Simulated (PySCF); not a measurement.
**Run report: Br2 (charge +1), geometry relaxation**

System: Br2, charge +1, multiplicity 2.
Method: HF/3-21G, UHF (PySCF 2.14.0).

The atoms were displaced at random from an optimised geometry. The geometry is that of the parent species in another charge or spin state.

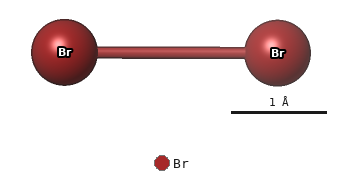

*The structure as given in the input (ball-and-stick view, seen on its broad side).*

Bond lengths as drawn: Br–Br 2.26 Å.

Key numbers:

- outcome: converged
- total energy: −5119.687808 hartree
- basis functions: 44
- ⟨S²⟩: 0.754
- zero-point energy: 0.000792 hartree
- wavenumbers, lowest and highest: 348 cm⁻¹
- hardware: 1 thread of Arm Neoverse N1, 24 GiB of memory available, shared host
- wall time: 18 s
- peak memory: 0.14 GiB

Also noted for this run: dipole of an ion depends on the origin.

Input file (calc.py):
```python
from pyscf import gto, symm
from pyscf.hessian import thermo
from pyscf.geomopt.geometric_solver import kernel as optimise

system = gto.Mole()
system.atom = '''
Br     1.804435    -0.611160     1.067629
Br    -1.780396     0.618517    -0.891945
'''
system.verbose = 3
system.basis = '3-21g'
system.max_memory = 1860
system.spin = 1
system.unit = 'bohr'
system.charge = 1
system.build()

mf = system.UHF()
mf.conv_tol = 1e-10
mf = mf.newton()
converged, mol_eq = optimise(mf, maxsteps=80)
print('converged:', converged)
print(mol_eq.tostring())

mf.reset(mol_eq)
system = mol_eq
mf.kernel()
etot = mf.e_tot
print(f'total energy: {etot:.8f} hartree')
hess = mf.Hessian().kernel()
modes = thermo.harmonic_analysis(system, hess)
thermo.dump_normal_mode(system, modes)
symm.geom.TOLERANCE = 1e-3  # for the symmetry number
th = thermo.thermo(mf, modes['freq_au'], 298.15, 101325)
thermo.dump_thermo(system, th)
```

Launch command:
```bash
OMP_NUM_THREADS=1 python calc.py
```

The program's output:
```
#|     Arguments passed to driver run_optimizer():      |#
customengine              <pyscf.geomopt.geometric_solver.PySCFEngine object>
maxiter                   80
----------------------------------------------------------
Custom engine selected.
Bonds will be generated from interatomic distances less than 1.20 times sum of covalent radii
6 internal coordinates being used (instead of 6 Cartesians)
Internal coordinate system (atoms numbered from 1):
Distance 1-2
Translation-X 1-2
Translation-Y 1-2
Translation-Z 1-2
Rotation-A 1-2
Rotation-B 1-2
Rotation-C 1-2
<class 'geometric.internal.Distance'> : 1
<class 'geometric.internal.TranslationX'> : 1
<class 'geometric.internal.TranslationY'> : 1
<class 'geometric.internal.TranslationZ'> : 1
<class 'geometric.internal.RotationA'> : 1
<class 'geometric.internal.RotationB'> : 1
<class 'geometric.internal.RotationC'> : 1
> ===== Optimization Info: ====
> Job type: Energy minimization
> Maximum number of optimization cycles: 80
> Initial / maximum trust radius (Angstrom): 0.100 / 0.300
> Convergence Criteria:
> Will converge when all 5 criteria are reached:
>  |Delta-E| < 1.00e-06
>  RMS-Grad  < 3.00e-04
>  Max-Grad  < 4.50e-04
>  RMS-Disp  < 1.20e-03
>  Max-Disp  < 1.80e-03
> === End Optimization Info ===

Geometry optimization cycle 1
Cartesian coordinates (Angstrom)
 Atom        New coordinates             dX        dY        dZ
  Br   0.954866  -0.323412   0.564965    0.000000  0.000000  0.000000
  Br  -0.942145   0.327305  -0.471997    0.000000  0.000000  0.000000

WARN: HOMO -0.367103603636635 >= LUMO -0.367103603636635

converged SCF energy = -5119.68399716616  <S^2> = 0.75408072  2S+1 = 2.0040766
--------------- SecondOrderUHF_Scanner gradients ---------------
         x                y                z
0 Br    -0.0352784926     0.0121013099    -0.0192842611
1 Br     0.0352784926    -0.0121013099     0.0192842611
----------------------------------------------
cycle 1: E = -5119.68399717  dE = -5119.68  norm(grad) = 0.0593784
Step    0 : Gradient = 4.199e-02/4.199e-02 (rms/max) Energy = -5119.6839971662
Hessian Eigenvalues: 5.00000e-02 5.00000e-02 5.00000e-02 ... 5.00000e-02 5.00000e-02 1.63180e-01

Geometry optimization cycle 2
Cartesian coordinates (Angstrom)
 Atom        New coordinates             dX        dY        dZ
  Br   1.012068  -0.343034   0.596233    0.057202 -0.019622  0.031268
  Br  -0.999347   0.346927  -0.503265   -0.057202  0.019622 -0.031268
converged SCF energy = -5119.68743793286  <S^2> = 0.75424848  2S+1 = 2.004244
--------------- SecondOrderUHF_Scanner gradients ---------------
         x                y                z
0 Br     0.0093891369    -0.0032206834     0.0051323782
1 Br    -0.0093891369     0.0032206834    -0.0051323782
----------------------------------------------
cycle 2: E = -5119.68743793  dE = -0.00344077  norm(grad) = 0.0158032
Step    1 : Displace = 6.808e-02/6.808e-02 (rms/max) Trust = 1.000e-01 (=) Grad = 1.117e-02/1.117e-02 (rms/max) E (change) = -5119.6874379329 (-3.441e-03) Quality = 0.637
Hessian Eigenvalues: 5.00000e-02 5.00000e-02 5.00000e-02 ... 5.00000e-02 5.00000e-02 2.06610e-01

Geometry optimization cycle 3
Cartesian coordinates (Angstrom)
 Atom        New coordinates             dX        dY        dZ
  Br   1.000044  -0.338909   0.589661   -0.012024  0.004124 -0.006573
  Br  -0.987323   0.342802  -0.496693    0.012024 -0.004124  0.006573
converged SCF energy = -5119.6877973525  <S^2> = 0.75422038  2S+1 = 2.0042159
--------------- SecondOrderUHF_Scanner gradients ---------------
         x                y                z
0 Br     0.0016466644    -0.0005648426     0.0009001152
1 Br    -0.0016466644     0.0005648426    -0.0009001152
----------------------------------------------
cycle 3: E = -5119.68779735  dE = -0.00035942  norm(grad) = 0.00277155
Step    2 : Displace = 1.431e-02/1.431e-02 (rms/max) Trust = 1.000e-01 (=) Grad = 1.960e-03/1.960e-03 (rms/max) E (change) = -5119.6877973525 (-3.594e-04) Quality = 1.189
Hessian Eigenvalues: 5.00000e-02 5.00000e-02 5.00000e-02 ... 5.00000e-02 5.00000e-02 1.70375e-01

Geometry optimization cycle 4
Cartesian coordinates (Angstrom)
 Atom        New coordinates             dX        dY        dZ
  Br   0.997487  -0.338032   0.588263   -0.002557  0.000877 -0.001398
  Br  -0.984766   0.341925  -0.495295    0.002557 -0.000877  0.001398
converged SCF energy = -5119.68780795673  <S^2> = 0.75421392  2S+1 = 2.0042095
--------------- SecondOrderUHF_Scanner gradients ---------------
         x                y                z
0 Br    -0.0001036435     0.0000355520    -0.0000566546
1 Br     0.0001036435    -0.0000355520     0.0000566546
----------------------------------------------
cycle 4: E = -5119.68780796  dE = -1.06042e-05  norm(grad) = 0.000174446
Step    3 : Displace = 3.044e-03/3.044e-03 (rms/max) Trust = 1.414e-01 (+) Grad = 1.234e-04/1.234e-04 (rms/max) E (change) = -5119.6878079567 (-1.060e-05) Quality = 0.941
Hessian Eigenvalues: 5.00000e-02 5.00000e-02 5.00000e-02 ... 5.00000e-02 5.00000e-02 1.81098e-01

Geometry optimization cycle 5
Cartesian coordinates (Angstrom)
 Atom        New coordinates             dX        dY        dZ
  Br   0.997638  -0.338084   0.588346    0.000151 -0.000052  0.000083
  Br  -0.984918   0.341977  -0.495378   -0.000151  0.000052 -0.000083
converged SCF energy = -5119.68780799831  <S^2> = 0.75421437  2S+1 = 2.0042099
--------------- SecondOrderUHF_Scanner gradients ---------------
         x                y                z
0 Br     0.0000010463    -0.0000003589     0.0000005719
1 Br    -0.0000010463     0.0000003589    -0.0000005719
----------------------------------------------
cycle 5: E = -5119.687808  dE = -4.15739e-08  norm(grad) = 1.76105e-06
```

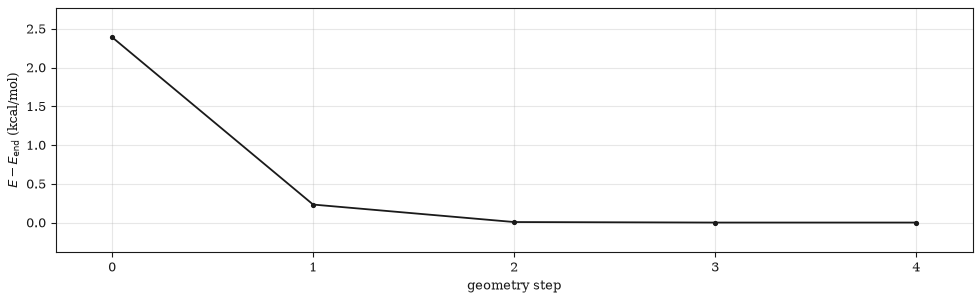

*Progress of the relaxation, step by step (steps are counted from 0).*

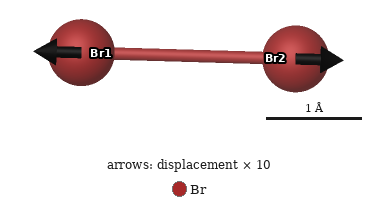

*The starting structure with the displacements as black arrows, magnified 10 times (ball-and-stick view, seen at a tilt). The two geometries are laid on each other by the best rigid fit.*

The largest moves after the best rigid fit, 0.051 Å, are those of Br1 and Br2. Among the contacts that change: Br1–Br2 2.258 → 2.360 Å. Over 4 geometry steps the energy falls by 2.39 kcal/mol. The largest force component goes from 1.8 to under 0.0001 eV/Å. (Atoms are counted from 1 in the order of the input.)

```
Step    4 : Displace = 1.802e-04/1.802e-04 (rms/max) Trust = 2.000e-01 (+) Grad = 1.245e-06/1.245e-06 (rms/max) E (change) = -5119.6878079983 (-4.157e-08) Quality = 0.990
Hessian Eigenvalues: 5.00000e-02 5.00000e-02 5.00000e-02 ... 5.00000e-02 5.00000e-02 1.81098e-01
Converged! =D

converged: True
Br          0.99763842       -0.33808388        0.58834567
Br         -0.98491753        0.34197704       -0.49537770

WARN: HOMO -0.376406905840881 >= LUMO -0.376406905840881

converged SCF energy = -5119.68780799831  <S^2> = 0.75421462  2S+1 = 2.0042102
total energy: -5119.68780800 hartree
Mode                                 0
Irrep
Freq [cm^-1]                      347.7135
Reduced mass [au]                  79.9040
Force const [Dyne/A]                5.6920
Char temp [K]                     500.2823
Normal mode                   x     y     z
       0  Br                 0.07 -0.02  0.04
       1  Br                -0.07  0.02 -0.04
temperature 298.1500 [K]
pressure 101325.00 [Pa]
Rotational constants [GHz] inf 2.27207 2.27207
Symmetry number 2
Zero-point energy (ZPE) 0.00079 [Eh]   2079.788 [J/mol]
                           tot       elec      trans        rot        vib
Entropy [J/mol/K]       251.061      5.763    172.027     68.349      4.923
Cv [J/mol/K]             27.397      0.000     12.472      8.314      6.610
Cp [J/mol/K]             35.711      0.000     20.786      8.314      6.610
Internal energy [J/mol]                      3718.434   2478.956   3035.004
Internal energy [Eh]   -5119.68429  -5119.68781
Enthalpy [J/mol]                             6197.391   2478.956   3035.004
Enthalpy [Eh]          -5119.68335
Gibbs free energy [J/mol]                  -45092.412 -17899.233   1567.330
Gibbs free energy [Eh] -5119.71186
```

Trajectory as extended XYZ (Å, eV, eV/Å), 5 frames, from step=0 to step=4:
```
2
Properties=species:S:1:pos:R:3:forces:R:3 step=0 energy=-139313.69870
Br    0.9549   -0.3234    0.5650    1.8141  -0.6223   0.9916
Br   -0.9421    0.3273   -0.4720   -1.8141   0.6223  -0.9916
2
Properties=species:S:1:pos:R:3:forces:R:3 step=1 energy=-139313.79233
Br    1.0121   -0.3430    0.5962   -0.4828   0.1656  -0.2639
Br   -0.9993    0.3469   -0.5033    0.4828  -0.1656   0.2639
2
Properties=species:S:1:pos:R:3:forces:R:3 step=2 energy=-139313.80211
Br    1.0000   -0.3389    0.5897   -0.0847   0.0290  -0.0463
Br   -0.9873    0.3428   -0.4967    0.0847  -0.0290   0.0463
2
Properties=species:S:1:pos:R:3:forces:R:3 step=3 energy=-139313.80240
Br    0.9975   -0.3380    0.5883    0.0053  -0.0018   0.0029
Br   -0.9848    0.3419   -0.4953   -0.0053   0.0018  -0.0029
2
Properties=species:S:1:pos:R:3:forces:R:3 step=4 energy=-139313.80240
Br    0.9976   -0.3381    0.5883   -0.0001   0.0000   0.0000
Br   -0.9849    0.3420   -0.4954    0.0001   0.0000   0.0000
```
